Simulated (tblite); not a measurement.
## C4H14N2Si2: geometry relaxation

- system: C4H14N2Si2
- method: GFN2-xTB geometry optimisation, gas phase (tblite 0.8.0)

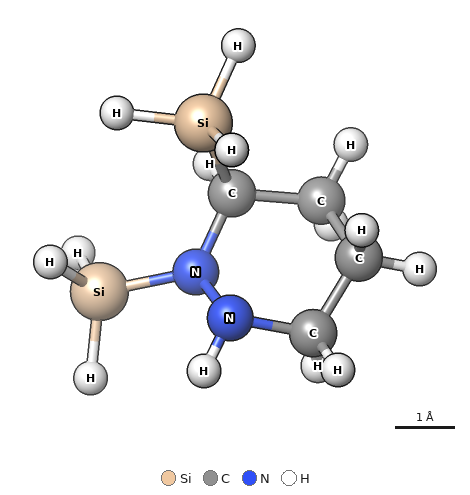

Figure 1. The structure as given in the input (ball-and-stick view, seen on its broad side).

## Summary

```tsv
quantity	value
outcome	converged
total energy	−680.7288 eV
hardware	1 CPU thread, shared host
peak memory	0.18 GiB
```

## The input
```
{"job": {"kind": "relax", "xc": "GFN2-xTB", "basis": "xTB"}, "charge": 0, "multiplicity": 1}
Si     1.810800    -1.339000    -0.603200
C      0.363900    -0.750000     0.511300
C      0.740400     0.394300     1.489500
C      0.714500     1.770000     0.790100
C     -0.572600     1.942200     0.009500
N     -0.756700     0.833100    -0.948900
N     -0.901000    -0.423700    -0.194900
Si    -1.961500    -1.582700    -0.893100
H      2.281800    -0.270200    -1.521000
H      2.948500    -1.738900     0.256400
H      1.397900    -2.536800    -1.390400
H      0.170000    -1.625400     1.169100
H      1.702200     0.234100     1.968100
H     -0.003000     0.415800     2.297200
H      1.578900     1.866900     0.135600
H      0.801100     2.557300     1.561400
H     -0.515300     2.886300    -0.556200
H     -1.437600     2.013800     0.673000
H     -1.592000     1.049600    -1.490400
H     -2.205300    -2.659900     0.101200
H     -3.234000    -0.883700    -1.243900
H     -1.341400    -2.133900    -2.121000
```

The first line tells a small driver script what to run in tblite; the rest is the geometry in Å.

Launch command:
```bash
OMP_NUM_THREADS=1 python <driver script> task.json out
```

## Output
```
step      E/eV     max force
  0    -680.32064    1.086
  1    -680.38293    0.757
  2    -680.42599    0.610
  3    -680.46934    0.518
  4    -680.49418    0.449
  5    -680.50796    0.205
  6    -680.51510    0.210
  7    -680.52300    0.268
  8    -680.53087    0.288
  9    -680.53855    0.171
 10    -680.54545    0.196
 11    -680.55173    0.205
 12    -680.55708    0.256
 13    -680.56163    0.184
 14    -680.56518    0.140
 15    -680.56803    0.130
 16    -680.57072    0.174
 17    -680.57340    0.165
 18    -680.57602    0.131
 19    -680.57844    0.142
 20    -680.58045    0.095
 21    -680.58205    0.092
 22    -680.58356    0.079
 23    -680.58529    0.106
 24    -680.58744    0.119
 25    -680.58985    0.106
 26    -680.59210    0.106
 27    -680.59399    0.101
 28    -680.59572    0.098
 29    -680.59751    0.098
 30    -680.59944    0.114
 31    -680.60138    0.126
 32    -680.60316    0.102
 33    -680.60479    0.108
 34    -680.60626    0.100
 35    -680.60768    0.100
 36    -680.60942    0.110
 37    -680.61180    0.113
 38    -680.61487    0.162
 39    -680.61809    0.161
 40    -680.62078    0.103
 41    -680.62277    0.107
 42    -680.62442    0.096
 43    -680.62605    0.103
 44    -680.62750    0.083
 45    -680.62859    0.090
 46    -680.62936    0.077
 47    -680.63005    0.063
 48    -680.63081    0.060
 49    -680.63158    0.072
 50    -680.63221    0.050
 51    -680.63260    0.044
 52    -680.63287    0.037
 53    -680.63316    0.043
 54    -680.63350    0.047
 55    -680.63384    0.040
 56    -680.63410    0.035
 57    -680.63430    0.033
 58    -680.63453    0.035
 59    -680.63480    0.039
 60    -680.63511    0.035
 61    -680.63537    0.042
 62    -680.63556    0.030
 63    -680.63571    0.030
 64    -680.63588    0.027
 65    -680.63606    0.035
 66    -680.63624    0.037
 67    -680.63642    0.026
 68    -680.63662    0.031
 69    -680.63684    0.035
 70    -680.63707    0.030
 71    -680.63731    0.030
 72    -680.63753    0.029
 73    -680.63775    0.032
 74    -680.63795    0.030
 75    -680.63817    0.032
 76    -680.63839    0.031
 77    -680.63863    0.029
 78    -680.63883    0.030
 79    -680.63900    0.028
 80    -680.63920    0.040
 81    -680.63949    0.045
 82    -680.63990    0.062
 83    -680.64045    0.066
 84    -680.64101    0.067
 85    -680.64167    0.076
 86    -680.64234    0.099
 87    -680.64365    0.115
 88    -680.64501    0.122
 89    -680.64625    0.081
 90    -680.64020    0.354
 91    -680.64725    0.061
 92    -680.64779    0.058
 93    -680.64764    0.196
 94    -680.65074    0.063
 95    -680.65161    0.066
 96    -680.65351    0.112
 97    -680.65432    0.083
 98    -680.65537    0.056
 99    -680.65608    0.049
100    -680.65731    0.053
101    -680.65840    0.092
102    -680.65927    0.077
103    -680.65986    0.044
104    -680.66022    0.039
105    -680.66057    0.046
106    -680.66097    0.051
107    -680.66132    0.037
108    -680.66161    0.040
109    -680.66193    0.043
110    -680.66232    0.054
111    -680.66275    0.057
112    -680.66310    0.042
113    -680.66337    0.039
114    -680.66366    0.046
115    -680.66403    0.055
116    -680.66448    0.057
117    -680.66490    0.044
118    -680.66522    0.037
119    -680.66548    0.036
120    -680.66570    0.032
121    -680.66593    0.034
122    -680.66617    0.042
123    -680.66645    0.042
124    -680.66677    0.044
125    -680.66713    0.038
126    -680.66749    0.036
127    -680.66783    0.039
128    -680.66817    0.041
129    -680.66855    0.045
130    -680.66905    0.052
131    -680.66970    0.057
132    -680.67058    0.074
133    -680.67171    0.080
134    -680.67327    0.100
135    -680.67494    0.150
136    -680.67743    0.225
137    -680.68073    0.213
138    -680.68767    0.190
139    -680.68986    0.122
140    -680.69390    0.158
141    -680.69788    0.163
142    -680.70325    0.117
143    -680.70693    0.107
144    -680.70839    0.223
145    -680.71067    0.132
146    -680.71312    0.092
147    -680.71515    0.090
148    -680.71745    0.112
149    -680.71856    0.083
150    -680.71981    0.067
151    -680.72100    0.072
152    -680.72239    0.075
153    -680.72372    0.077
154    -680.72466    0.080
155    -680.72595    0.067
156    -680.72674    0.056
157    -680.72725    0.058
158    -680.72767    0.032
159    -680.72804    0.036
160    -680.72827    0.024
161    -680.72838    0.020
162    -680.72846    0.022
163    -680.72853    0.019
164    -680.72861    0.021
165    -680.72865    0.018
166    -680.72871    0.014
167    -680.72875    0.012
168    -680.72878    0.010
```

## Trajectory as extended XYZ (Å, eV, eV/Å), 5 of the 169 frames kept, from step=0 to step=168
```
22
Properties=species:S:1:pos:R:3:forces:R:3 step=0 energy=-680.32064
Si    1.8108   -1.3390   -0.6032    0.2520   0.1280  -0.5640
C     0.3639   -0.7500    0.5113   -0.3230   0.0390   0.1890
C     0.7404    0.3943    1.4895   -0.6700   0.3150  -0.3770
C     0.7145    1.7700    0.7901    0.3000  -0.3270   0.7320
C    -0.5726    1.9422    0.0095   -0.1160   0.0280  -0.6090
N    -0.7567    0.8331   -0.9489    0.7470   0.1560   0.7720
N    -0.9010   -0.4237   -0.1949    0.4390   0.6550   0.1240
Si   -1.9615   -1.5827   -0.8931   -0.0900  -0.3110  -0.0170
H     2.2818   -0.2702   -1.5210   -0.1750  -0.2810   0.2450
H     2.9485   -1.7389    0.2564   -0.2400   0.0920  -0.0450
H     1.3979   -2.5368   -1.3904    0.0660   0.3970   0.2740
H     0.1700   -1.6254    1.1691   -0.3250   0.2900  -0.4070
H     1.7022    0.2341    1.9681    0.1770  -0.1800  -0.1870
H    -0.0030    0.4158    2.2972   -0.0500  -0.0060  -0.1150
H     1.5789    1.8669    0.1356   -0.0460  -0.0960  -0.1760
H     0.8011    2.5573    1.5614   -0.1070  -0.2120  -0.3020
H    -0.5153    2.8863   -0.5562   -0.0760  -0.2880  -0.0570
H    -1.4376    2.0138    0.6730   -0.0790  -0.0190   0.3460
H    -1.5920    1.0496   -1.4904    0.0180  -0.5460   0.1670
H    -2.2053   -2.6599    0.1012    0.1420   0.3660  -0.2240
H    -3.2340   -0.8837   -1.2439    0.4380  -0.1300   0.1570
H    -1.3414   -2.1339   -2.1210   -0.2820  -0.0680   0.0750
22
Properties=species:S:1:pos:R:3:forces:R:3 step=42 energy=-680.62442
Si    1.8666   -1.1189   -0.6632    0.0470  -0.0060  -0.0220
C     0.3661   -0.7992    0.4846    0.0040   0.0450   0.0230
C     0.5959    0.3068    1.5201    0.0420   0.0540   0.0350
C     0.7370    1.6606    0.8297   -0.0630   0.0170  -0.0140
C    -0.4895    1.8808   -0.0535   -0.0250  -0.0180  -0.0260
N    -0.5556    0.7668   -0.9917    0.0190   0.0080  -0.0870
N    -0.8134   -0.4486   -0.2764   -0.0390   0.0360   0.0030
Si   -2.0229   -1.5495   -0.7718   -0.0170  -0.0190   0.0010
H     2.1599    0.0120   -1.5396   -0.0100  -0.0410  -0.0120
H     3.0234   -1.3811    0.2033   -0.0170  -0.0130  -0.0200
H     1.5474   -2.3066   -1.4640    0.0320   0.0530   0.0380
H     0.1382   -1.7258    1.0206   -0.0170  -0.0030  -0.0090
H     1.4812    0.0848    2.1166    0.0370  -0.0060   0.0170
H    -0.2704    0.3483    2.1898    0.0450  -0.0330   0.0090
H     1.6270    1.6677    0.1963   -0.0380   0.0000   0.0880
H     0.8204    2.4652    1.5637    0.0030  -0.0310  -0.0050
H    -0.4024    2.8052   -0.6305    0.0400  -0.0240  -0.0030
H    -1.3957    1.9441    0.5709    0.0170   0.0020   0.0370
H    -1.3148    0.9044   -1.6512   -0.0280  -0.0030  -0.0320
H    -2.1914   -2.4623    0.3569   -0.0090   0.0120  -0.0040
H    -3.2084   -0.7188   -1.0214    0.0310  -0.0170  -0.0120
H    -1.7091   -2.3168   -1.9900   -0.0560  -0.0140  -0.0050
22
Properties=species:S:1:pos:R:3:forces:R:3 step=84 energy=-680.64101
Si    1.9794   -1.0582   -0.6941    0.0330  -0.0080  -0.0240
C     0.4283   -0.8399    0.4090    0.0170   0.0160   0.0230
C     0.5730    0.2268    1.5030   -0.0310   0.0050   0.0060
C     0.6541    1.6194    0.8800    0.0000  -0.0270   0.0070
C    -0.5034    1.8227   -0.0987    0.0100  -0.0330   0.0020
N    -0.4537    0.7376   -1.0721   -0.0290  -0.0050  -0.0020
N    -0.7129   -0.4994   -0.4110   -0.0180  -0.0330   0.0000
Si   -2.1155   -1.4464   -0.6557    0.0290   0.0020   0.0140
H     2.1872    0.0474   -1.6219    0.0000   0.0180   0.0160
H     3.1414   -1.1947    0.1912    0.0090   0.0030   0.0160
H     1.7973   -2.2970   -1.4549   -0.0060  -0.0070   0.0090
H     0.2071   -1.7961    0.8934   -0.0080   0.0030  -0.0200
H     1.4568    0.0287    2.1151   -0.0220   0.0110  -0.0620
H    -0.3054    0.1762    2.1547   -0.0150   0.0180  -0.0010
H     1.5925    1.7125    0.3303   -0.0060   0.0140   0.0210
H     0.6229    2.3878    1.6562    0.0170  -0.0180  -0.0250
H    -0.3908    2.7693   -0.6352   -0.0140  -0.0390   0.0240
H    -1.4606    1.8317    0.4501    0.0340   0.0190   0.0000
H    -1.1586    0.8637   -1.7919   -0.0130   0.0220  -0.0120
H    -2.3562   -2.1921    0.5803    0.0130   0.0090  -0.0200
H    -3.1976   -0.4955   -0.9398    0.0140  -0.0080  -0.0120
H    -1.9957   -2.3852   -1.7888   -0.0140   0.0370   0.0410
22
Properties=species:S:1:pos:R:3:forces:R:3 step=126 energy=-680.66749
Si    2.1375   -0.9655   -0.7179    0.0130   0.0020  -0.0040
C     0.4817   -0.9061    0.2433    0.0040  -0.0060   0.0150
C     0.4836    0.0794    1.4160    0.0130  -0.0130   0.0080
C     0.5688    1.5097    0.8916    0.0050  -0.0090   0.0190
C    -0.5275    1.7404   -0.1460   -0.0030  -0.0040   0.0200
N    -0.3905    0.7249   -1.1801   -0.0020  -0.0070  -0.0010
N    -0.6086   -0.5773   -0.6534   -0.0130  -0.0310  -0.0080
Si   -2.1778   -1.2681   -0.4465    0.0110   0.0140  -0.0310
H     2.3195    0.1587   -1.6274   -0.0150   0.0060  -0.0090
H     3.2148   -0.9720    0.2813    0.0080   0.0040   0.0020
H     2.1800   -2.2272   -1.4600   -0.0210   0.0060  -0.0180
H     0.2798   -1.9091    0.6335   -0.0160   0.0040   0.0050
H     1.3202   -0.1349    2.0829    0.0080   0.0160   0.0210
H    -0.4472   -0.0405    1.9831    0.0260   0.0010  -0.0200
H     1.5390    1.6669    0.4169   -0.0020  -0.0140   0.0160
H     0.4620    2.2248    1.7098    0.0030   0.0080   0.0010
H    -0.4149    2.7227   -0.6109   -0.0080  -0.0120  -0.0190
H    -1.5136    1.6881    0.3462   -0.0230   0.0140   0.0030
H    -1.0612    0.8758   -1.9277   -0.0010   0.0050  -0.0100
H    -2.4574   -1.6580    0.9382   -0.0130   0.0130   0.0300
H    -3.1541   -0.2588   -0.8674    0.0120  -0.0080  -0.0310
H    -2.2446   -2.4548   -1.3063    0.0140   0.0110   0.0100
22
Properties=species:S:1:pos:R:3:forces:R:3 step=168 energy=-680.72878
Si    2.1199   -0.9164   -0.8170    0.0030   0.0010   0.0030
C     0.5012   -0.9259    0.2072    0.0000  -0.0010  -0.0040
C     0.5078    0.0095    1.4190    0.0030   0.0040  -0.0020
C     0.5645    1.4628    0.9571   -0.0020   0.0040  -0.0040
C    -0.5294    1.7219   -0.0785    0.0010  -0.0030   0.0000
N    -0.3882    0.7405   -1.1448   -0.0040  -0.0030   0.0010
N    -0.6044   -0.5796   -0.6647   -0.0020   0.0000   0.0020
Si   -2.1888   -1.2164   -0.4239   -0.0020  -0.0060  -0.0020
H     2.3224    0.3093   -1.5801    0.0020   0.0070   0.0020
H     3.2333   -1.0938    0.1262   -0.0060  -0.0040  -0.0010
H     2.0564   -2.0624   -1.7256    0.0060   0.0030   0.0020
H     0.3211   -1.9459    0.5615   -0.0020  -0.0010   0.0030
H     1.3574   -0.2170    2.0657    0.0010   0.0040   0.0030
H    -0.4117   -0.1494    1.9930    0.0050  -0.0050   0.0070
H     1.5356    1.6580    0.4997   -0.0040   0.0000  -0.0010
H     0.4378    2.1401    1.8044    0.0060   0.0000  -0.0010
H    -0.4152    2.7169   -0.5159    0.0020  -0.0070  -0.0010
H    -1.5191    1.6617    0.4061    0.0050  -0.0050  -0.0010
H    -1.0589    0.9157   -1.8883    0.0000   0.0050  -0.0030
H    -2.9457   -0.7935    0.7694   -0.0060   0.0000   0.0000
H    -2.9196   -0.7569   -1.6070   -0.0030   0.0040  -0.0010
H    -1.9868   -2.6600   -0.3645   -0.0030   0.0020  -0.0010
```

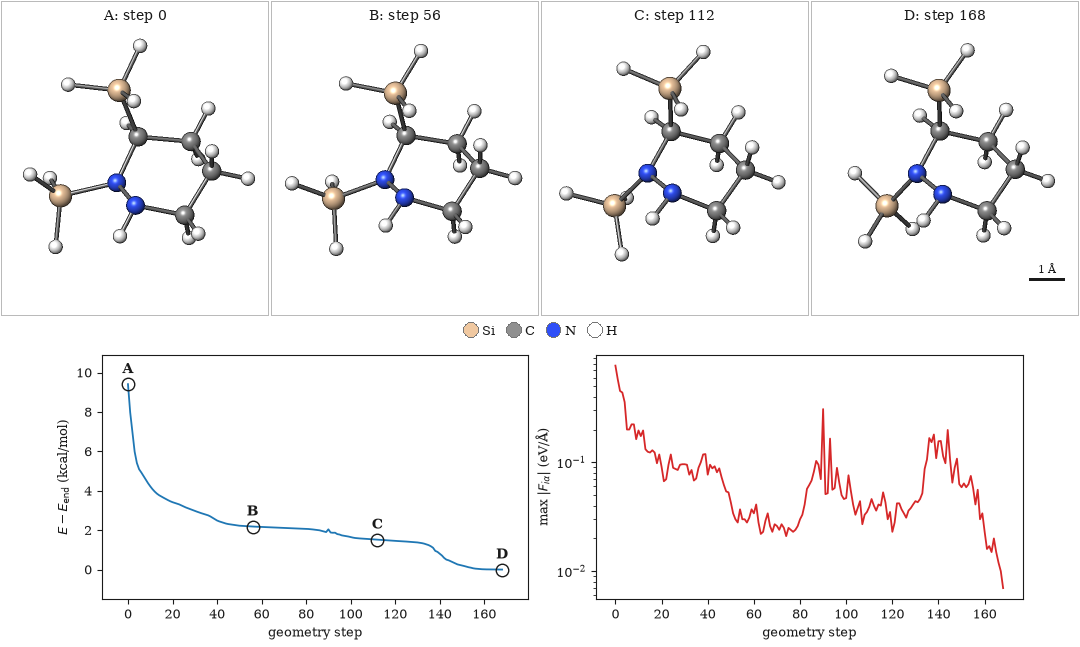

Figure 2. Frames of the relaxation (ball-and-stick view, seen at a tilt) above the curves, on which the letters mark them (steps are counted from 0).

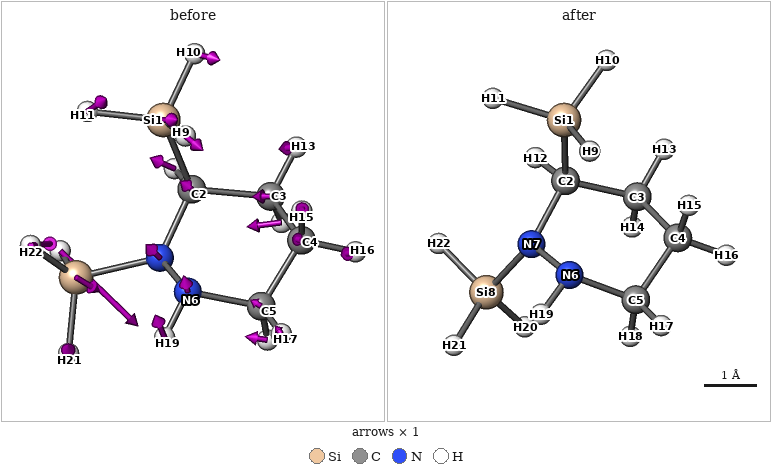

Figure 3. Before (left) and after (right) the relaxation, at one scale (ball-and-stick view, seen at a tilt). The pink arrows give the displacements, at true length. Over 168 geometry steps the energy falls by 9.41 kcal/mol. Largest force component: 0.77 eV/Å at the start, 0.007 eV/Å at the end. The largest move after the best rigid fit is that of H20, 2.13 Å. By element the largest moves are H 2.13 Å, Si 0.67 Å, N 0.56 Å, C 0.42 Å. Among the contacts that change: N6–N7 1.473 → 1.421 Å, C2–N7 1.485 → 1.450 Å, Si1–H11 1.492 → 1.464 Å, Si8–H22 1.482 → 1.459 Å. Among the angles that change: N7–Si8–H20 108.6° → 118.6°, Si1–C2–N7 115.7° → 108.8°, N6–N7–Si8 115.3° → 122.0°. (Atoms are counted from 1 in the order of the input.)
